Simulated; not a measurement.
# The band structure of SbAs

A single layer of SbAs with a hexagonal cell, 1.5 Å from its lowest to its highest nuclei; a = 3.773 Å in the plane. The plot shows bands computed with PBEsol (a plane-wave cutoff of 420 eV and 6 × 6 × 1 k-points). Dots are the computed points. Zero is the top of the valence band.

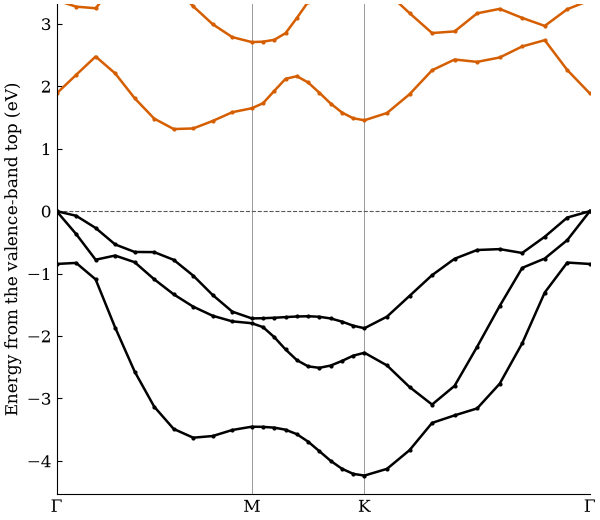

Along this path the valence-band top lies at Γ and the conduction-band bottom between M and Γ (about 40 % of the way from M). The gap between them is 1.32 eV and indirect; the smallest vertical gap is 1.89 eV, at Γ. The top valence bands (3 of them) reach down to −4.2 eV. PBEsol as a rule gives too small a gap, so the measured one is probably larger. Spin–orbit coupling is left out.

The run (SCF and bands, PBEsol, SbAs, 2 atoms, k-mesh 6×6×1, cutoff 420 eV) took 2.1 s on 8 threads of Arm Neoverse V1, shared host.
